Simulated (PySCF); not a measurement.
**Run report: CH$_{5}$F$_{2}$O$_{3}$Si$_{3}$, geometry relaxation**

The run: geometry relaxation of CH$_{5}$F$_{2}$O$_{3}$Si$_{3}$, multiplicity 2, SMILES F[C](F)[SiH]1O[SiH2]O[SiH2]O1. Method and program: PBE0-D3(BJ)/def2-SVP geometry optimisation, gas phase (PySCF 2.14.0).

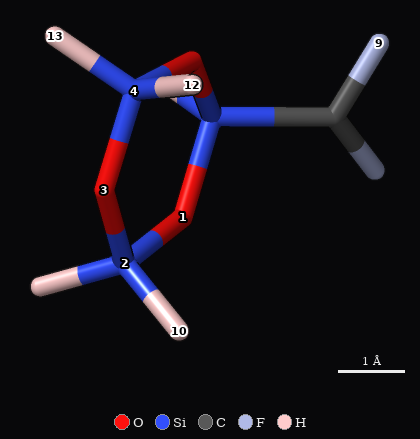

*The structure as given in the input (stick view, seen at a tilt; atoms are numbered from 1 in the order of the input).*

The input:
```
{"job": {"xc": "PBE0", "basis": "def2-SVP", "d3": "d3bj", "grid": 2, "kind": "geom", "shake": 0.01}, "charge": 0, "multiplicity": 2}
O      1.320467     0.172671     0.382650
Si     0.662626     1.087026     1.588848
O     -0.960382     0.854864     1.603304
Si    -1.900606     0.001135     0.650037
O     -1.027459    -0.789817    -0.465826
Si     0.579146    -0.864681    -0.603293
C      0.986760    -0.323422    -2.347871
F      2.244440    -0.046328    -2.728121
F      0.346969    -0.846762    -3.379313
H      0.909454     2.476670     1.251882
H      1.176495     0.538634     2.841132
H     -2.755475     0.936871    -0.077680
H     -2.572134    -1.010317     1.480172
H      0.983221    -2.201151    -0.181511
```

The first line tells a small driver script what to run in PySCF; the rest is the geometry in Å.

Run on 1 CPU thread, shared host.

Command:
```bash
OMP_NUM_THREADS=1 python <driver script> task.json out
```

Output:
```
step   0  E = -1333.67703768  max force = 0.050333
step   1  E = -1333.69175782  max force = 0.005812
step   2  E = -1333.69202242  max force = 0.002245
step   3  E = -1333.69214786  max force = 0.001561
step   4  E = -1333.69226504  max force = 0.003027
step   5  E = -1333.69248367  max force = 0.005186
step   6  E = -1333.69262029  max force = 0.003545
step   7  E = -1333.69282286  max force = 0.000882
step   8  E = -1333.69284510  max force = 0.000712
step   9  E = -1333.69287523  max force = 0.000542
step  10  E = -1333.69287935  max force = 0.000363
optimisation converged
```

Trajectory as extended XYZ (Å, eV, eV/Å), 11 frames, from step=0 to step=10:
```
14
Properties=species:S:1:pos:R:3:forces:R:3 step=0 energy=-36291.20070
O     1.3205    0.1727    0.3826    0.5409   0.7428   0.4252
Si    0.6626    1.0870    1.5889    0.4531   0.0415   0.3086
O    -0.9604    0.8549    1.6033    1.0849   1.1695   1.3392
Si   -1.9006    0.0011    0.6500   -2.5882  -0.6963  -0.4760
O    -1.0275   -0.7898   -0.4658   -0.2532  -0.4251  -0.7834
Si    0.5792   -0.8647   -0.6033    0.8793  -0.9625  -1.2521
C     0.9868   -0.3234   -2.3479    0.8840  -0.1558  -0.6315
F     2.2444   -0.0463   -2.7281   -0.6704  -0.0231   0.5144
F     0.3470   -0.8468   -3.3793   -0.2368   0.0291   0.1142
H     0.9094    2.4767    1.2519    0.2633   0.6658   0.1426
H     1.1765    0.5386    2.8411    0.3027   0.1699   0.5010
H    -2.7555    0.9369   -0.0777   -0.5474   0.1772  -0.1489
H    -2.5721   -1.0103    1.4802   -0.3803  -0.1429   0.0890
H     0.9832   -2.2012   -0.1815    0.2680  -0.5902  -0.1424
14
Properties=species:S:1:pos:R:3:forces:R:3 step=1 energy=-36291.60125
O     1.3281    0.1713    0.3910   -0.0027   0.0705   0.1428
Si    0.6978    1.1151    1.6219   -0.2312  -0.2989  -0.2970
O    -0.9520    0.8624    1.6008    0.2284   0.1866   0.2069
Si   -1.9871   -0.0064    0.6437    0.1799  -0.1273  -0.2210
O    -1.0305   -0.8056   -0.4722   -0.0488  -0.0418   0.0489
Si    0.6142   -0.9144   -0.6357   -0.1505   0.1936   0.0698
C     1.0222   -0.3649   -2.3739   -0.0507  -0.0859  -0.0010
F     2.2581   -0.0441   -2.7100    0.0404   0.0307  -0.0129
F     0.3625   -0.8482   -3.4140    0.0173   0.0339   0.0481
H     0.9884    2.5403    1.3450    0.0338   0.0524   0.0198
H     1.2525    0.6553    2.9184    0.0105   0.0379   0.0300
H    -2.9040    0.9123   -0.0722   -0.0445   0.0050  -0.0087
H    -2.7176   -1.0029    1.4666   -0.0179   0.0111   0.0056
H     1.0606   -2.2849   -0.2945    0.0362  -0.0679  -0.0312
14
Properties=species:S:1:pos:R:3:forces:R:3 step=2 energy=-36291.60845
O     1.3293    0.1606    0.3982    0.0019  -0.0174   0.0740
Si    0.6950    1.1112    1.6150   -0.0658  -0.0695  -0.1028
O    -0.9518    0.8733    1.5962    0.0677   0.0910   0.0841
Si   -1.9810   -0.0060    0.6376    0.0228  -0.0571  -0.1154
O    -1.0302   -0.8185   -0.4689   -0.0288  -0.0416   0.0570
Si    0.6132   -0.9217   -0.6290   -0.0180   0.0695  -0.0159
C     1.0193   -0.3640   -2.3632   -0.0102  -0.0381   0.0034
F     2.2525   -0.0301   -2.6999   -0.0016   0.0095  -0.0098
F     0.3564   -0.8359   -3.4052    0.0143   0.0228   0.0159
H     1.0011    2.5352    1.3335    0.0122   0.0075   0.0104
H     1.2418    0.6670    2.9214    0.0086   0.0156   0.0087
H    -2.9028    0.9030   -0.0881   -0.0013   0.0005   0.0048
H    -2.7165   -0.9909    1.4704   -0.0044   0.0047   0.0030
H     1.0669   -2.2976   -0.3031    0.0026   0.0025  -0.0174
14
Properties=species:S:1:pos:R:3:forces:R:3 step=3 energy=-36291.61187
O     1.3315    0.1414    0.4117    0.0021  -0.0803   0.0222
Si    0.6921    1.1085    1.6082    0.0425   0.0772   0.0385
O    -0.9542    0.8889    1.5853   -0.0380   0.0073  -0.0242
Si   -1.9768   -0.0072    0.6299   -0.0542   0.0122  -0.0108
O    -1.0277   -0.8396   -0.4595   -0.0037  -0.0449   0.0559
Si    0.6151   -0.9345   -0.6210    0.0487   0.0159  -0.0717
C     1.0162   -0.3612   -2.3501    0.0127   0.0021   0.0079
F     2.2444   -0.0106   -2.6893   -0.0145  -0.0019   0.0010
F     0.3483   -0.8144   -3.3961   -0.0033   0.0083  -0.0072
H     1.0198    2.5268    1.3154   -0.0092  -0.0084  -0.0017
H     1.2263    0.6837    2.9271    0.0044  -0.0053  -0.0071
H    -2.8971    0.8900   -0.1129    0.0126   0.0062   0.0043
H    -2.7193   -0.9741    1.4778    0.0051  -0.0037  -0.0041
H     1.0746   -2.3126   -0.3119   -0.0052   0.0152  -0.0029
14
Properties=species:S:1:pos:R:3:forces:R:3 step=4 energy=-36291.61506
O     1.3352    0.1114    0.4331    0.0038  -0.1115   0.0017
Si    0.6901    1.1066    1.6010    0.0975   0.1556   0.1133
O    -0.9573    0.9093    1.5653   -0.0968  -0.0597  -0.1048
Si   -1.9736   -0.0094    0.6192   -0.0780   0.0768   0.0695
O    -1.0222   -0.8704   -0.4429    0.0192  -0.0537   0.0479
Si    0.6205   -0.9543   -0.6105    0.0664  -0.0100  -0.0922
C     1.0112   -0.3540   -2.3316    0.0218   0.0321   0.0103
F     2.2323    0.0176   -2.6739   -0.0183  -0.0117   0.0040
F     0.3337   -0.7784   -3.3826   -0.0114  -0.0002  -0.0197
H     1.0436    2.5153    1.2887   -0.0248  -0.0164  -0.0107
H     1.2049    0.7052    2.9354    0.0008  -0.0201  -0.0168
H    -2.8868    0.8729   -0.1499    0.0182   0.0079   0.0040
H    -2.7251   -0.9519    1.4863    0.0074  -0.0102  -0.0104
H     1.0869   -2.3345   -0.3229   -0.0058   0.0210   0.0041
14
Properties=species:S:1:pos:R:3:forces:R:3 step=5 energy=-36291.62101
O     1.3451    0.0146    0.5049    0.0386  -0.1330  -0.0171
Si    0.6882    1.1000    1.5794    0.1517   0.2667   0.2065
O    -0.9624    0.9657    1.4896   -0.1740  -0.2035  -0.2346
Si   -1.9643   -0.0192    0.5837   -0.0818   0.2362   0.2179
O    -1.0026   -0.9673   -0.3851    0.0472  -0.0817   0.0002
Si    0.6389   -1.0147   -0.5774    0.0559  -0.0475  -0.1031
C     0.9915   -0.3222   -2.2693    0.0295   0.0877   0.0120
F     2.1906    0.1086   -2.6185   -0.0075  -0.0280   0.0120
F     0.2805   -0.6539   -3.3294   -0.0278  -0.0365  -0.0392
H     1.1152    2.4739    1.2046   -0.0524  -0.0257  -0.0243
H     1.1391    0.7681    2.9561   -0.0074  -0.0455  -0.0274
H    -2.8495    0.8148   -0.2677    0.0209   0.0086   0.0045
H    -2.7451   -0.8847    1.5033    0.0061  -0.0230  -0.0202
H     1.1282   -2.3983   -0.3594    0.0009   0.0253   0.0128
14
Properties=species:S:1:pos:R:3:forces:R:3 step=6 energy=-36291.62472
O     1.3474    0.0072    0.5126    0.0268  -0.0852  -0.0037
Si    0.6894    1.1019    1.5801    0.0928   0.1709   0.1325
O    -0.9621    0.9672    1.4806   -0.1192  -0.1559  -0.1731
Si   -1.9657   -0.0187    0.5815   -0.0364   0.1823   0.1653
O    -1.0007   -0.9753   -0.3784    0.0458  -0.0651  -0.0042
Si    0.6413   -1.0173   -0.5751    0.0187  -0.0279  -0.0601
C     0.9894   -0.3180   -2.2655    0.0133   0.0756   0.0089
F     2.1884    0.1120   -2.6156   -0.0010  -0.0233   0.0062
F     0.2778   -0.6511   -3.3253   -0.0175  -0.0287  -0.0273
H     1.1139    2.4737    1.1985   -0.0354  -0.0149  -0.0176
H     1.1342    0.7698    2.9582   -0.0045  -0.0291  -0.0186
H    -2.8450    0.8143   -0.2766    0.0119   0.0054   0.0015
H    -2.7500   -0.8807    1.5013    0.0014  -0.0157  -0.0162
H     1.1349   -2.3994   -0.3617    0.0034   0.0115   0.0065
14
Properties=species:S:1:pos:R:3:forces:R:3 step=7 energy=-36291.63023
O     1.3551   -0.0328    0.5503    0.0189   0.0218   0.0194
Si    0.6932    1.1042    1.5769   -0.0330  -0.0329  -0.0352
O    -0.9595    0.9783    1.4382    0.0090  -0.0255   0.0004
Si   -1.9658   -0.0204    0.5676    0.0388   0.0399   0.0191
O    -0.9909   -1.0173   -0.3467    0.0190  -0.0269  -0.0220
Si    0.6505   -1.0353   -0.5603   -0.0454  -0.0057   0.0280
C     0.9761   -0.2938   -2.2385   -0.0187   0.0414  -0.0028
F     2.1724    0.1389   -2.5929    0.0196  -0.0071  -0.0014
F     0.2577   -0.6173   -3.2981   -0.0032  -0.0152  -0.0021
H     1.1238    2.4624    1.1623    0.0036   0.0074   0.0019
H     1.1086    0.7897    2.9667   -0.0004   0.0086   0.0044
H    -2.8214    0.7987   -0.3263   -0.0072  -0.0022  -0.0019
H    -2.7695   -0.8557    1.4949   -0.0065   0.0025  -0.0018
H     1.1628   -2.4142   -0.3794    0.0056  -0.0061  -0.0062
14
Properties=species:S:1:pos:R:3:forces:R:3 step=8 energy=-36291.63084
O     1.3572   -0.0406    0.5575    0.0125   0.0201   0.0159
Si    0.6938    1.1034    1.5756   -0.0283  -0.0310  -0.0366
O    -0.9583    0.9790    1.4310    0.0157  -0.0069   0.0206
Si   -1.9646   -0.0213    0.5645    0.0235   0.0125  -0.0044
O    -0.9891   -1.0264   -0.3415    0.0061  -0.0153  -0.0121
Si    0.6517   -1.0388   -0.5568   -0.0304  -0.0034   0.0213
C     0.9719   -0.2861   -2.2321   -0.0141   0.0279  -0.0027
F     2.1691    0.1438   -2.5875    0.0129  -0.0048  -0.0021
F     0.2530   -0.6105   -3.2914    0.0001  -0.0086   0.0005
H     1.1262    2.4594    1.1554    0.0063   0.0045   0.0026
H     1.1037    0.7957    2.9686    0.0002   0.0085   0.0041
H    -2.8165    0.7949   -0.3361   -0.0043  -0.0026  -0.0023
H    -2.7736   -0.8501    1.4930   -0.0042   0.0031   0.0002
H     1.1687   -2.4171   -0.3855    0.0039  -0.0041  -0.0048
14
Properties=species:S:1:pos:R:3:forces:R:3 step=9 energy=-36291.63166
O     1.3610   -0.0599    0.5746    0.0044   0.0008   0.0024
Si    0.6947    1.1004    1.5714   -0.0049   0.0008  -0.0111
O    -0.9561    0.9817    1.4153    0.0083   0.0052   0.0279
Si   -1.9616   -0.0244    0.5565   -0.0077  -0.0123  -0.0210
O    -0.9854   -1.0481   -0.3289   -0.0107   0.0002   0.0034
Si    0.6542   -1.0478   -0.5488    0.0055  -0.0016   0.0003
C     0.9621   -0.2682   -2.2158    0.0001   0.0039  -0.0018
F     2.1603    0.1587   -2.5734    0.0003  -0.0004   0.0007
F     0.2411   -0.5895   -3.2750   -0.0008  -0.0006  -0.0008
H     1.1365    2.4497    1.1381    0.0027  -0.0013  -0.0002
H     1.0921    0.8114    2.9720   -0.0006   0.0026   0.0011
H    -2.8046    0.7828   -0.3607    0.0026  -0.0003  -0.0016
H    -2.7823   -0.8364    1.4895    0.0007   0.0024   0.0018
H     1.1814   -2.4250   -0.4003    0.0001   0.0006  -0.0009
14
Properties=species:S:1:pos:R:3:forces:R:3 step=10 energy=-36291.63177
O     1.3617   -0.0633    0.5776    0.0010  -0.0047  -0.0007
Si    0.6947    1.0995    1.5708   -0.0001   0.0084  -0.0024
O    -0.9560    0.9812    1.4142    0.0029  -0.0012   0.0187
Si   -1.9611   -0.0255    0.5550   -0.0079  -0.0060  -0.0140
O    -0.9847   -1.0522   -0.3268   -0.0073   0.0008   0.0052
Si    0.6548   -1.0494   -0.5476    0.0090   0.0009  -0.0047
C     0.9602   -0.2647   -2.2129    0.0011  -0.0009   0.0002
F     2.1584    0.1623   -2.5707   -0.0019   0.0001   0.0003
F     0.2387   -0.5849   -3.2721    0.0002   0.0008  -0.0005
H     1.1380    2.4474    1.1348    0.0006  -0.0014  -0.0016
H     1.0906    0.8146    2.9727   -0.0003   0.0005  -0.0001
H    -2.8014    0.7808   -0.3654    0.0026   0.0004  -0.0013
H    -2.7844   -0.8342    1.4885    0.0007   0.0012   0.0008
H     1.1839   -2.4263   -0.4034   -0.0006   0.0009   0.0002
```

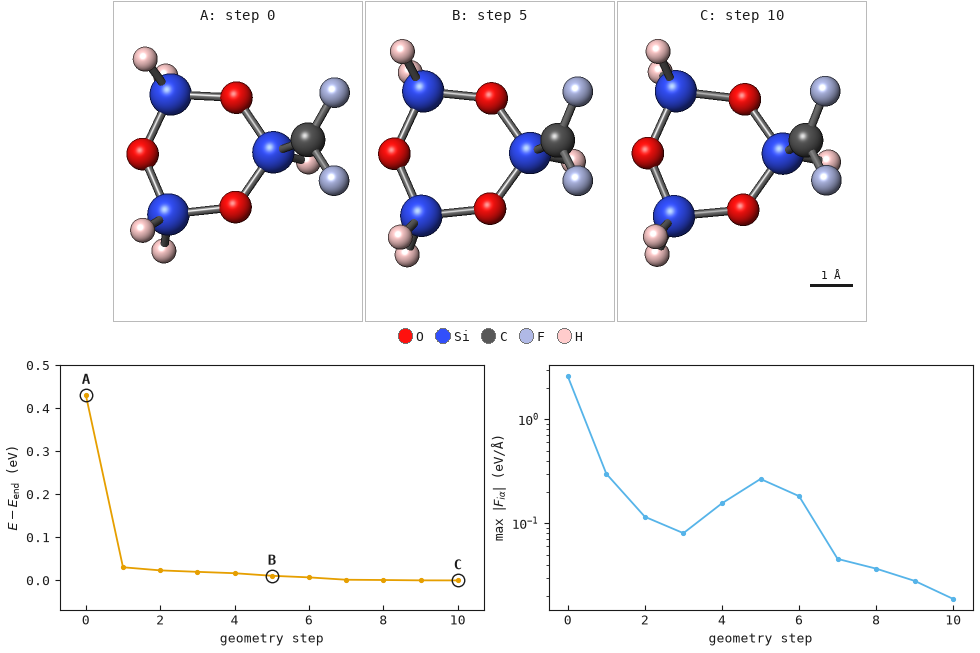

*Frames of the relaxation (ball-and-stick view, seen at a tilt) above the curves, on which the letters mark them (steps are counted from 0).*

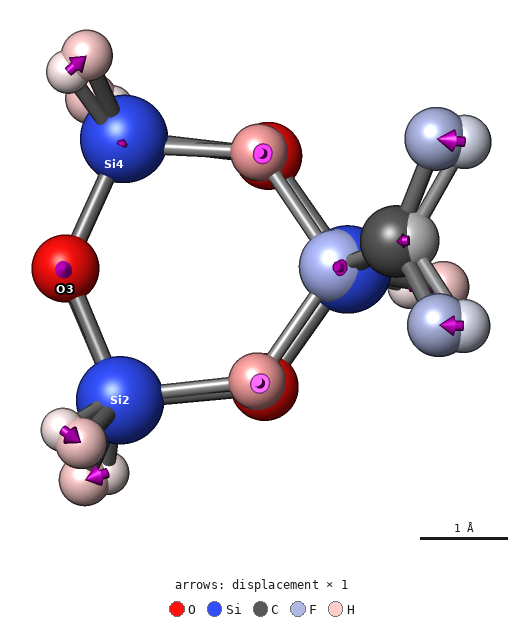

*Start (faint) and end (solid) with the displacements as pink arrows, at true length (ball-and-stick view, seen at a tilt). The two geometries are laid on each other by the best rigid fit.*

After 10 geometry steps the energy has fallen by 0.431 eV. Largest force component: 2.6 eV/Å at the start, 0.019 eV/Å at the end. The atom that moves furthest after the best rigid fit is H14 (0.39 Å). Largest moves by element: H 0.39 Å, F 0.34 Å, O 0.30 Å, Si 0.20 Å, C 0.15 Å. Distances before and after: O3–Si4 1.588 → 1.662 Å, Si4–O5 1.623 → 1.669 Å, O1–Si6 1.612 → 1.655 Å, Si2–H10 1.451 → 1.484 Å. Among the angles that change: H10–Si2–H11 119.9° → 111.8°, H12–Si4–H13 117.0° → 111.8°, O3–Si4–O5 110.9° → 107.0°. (Atoms are counted from 1 in the order of the input.)

Key numbers:

```json
{"quantity": "outcome", "value": "converged"}
{"quantity": "total energy", "value": "−1333.692879 hartree"}
{"quantity": "⟨S²⟩", "value": "0.754"}
{"quantity": "dipole moment", "value": "1.27 D"}
{"quantity": "point group", "value": "C1"}
{"quantity": "wall time", "value": "6.3 min"}
{"quantity": "peak memory", "value": "0.92 GiB"}
```

Hardware: one thread of Arm Neoverse V1. The machine was shared with other jobs.
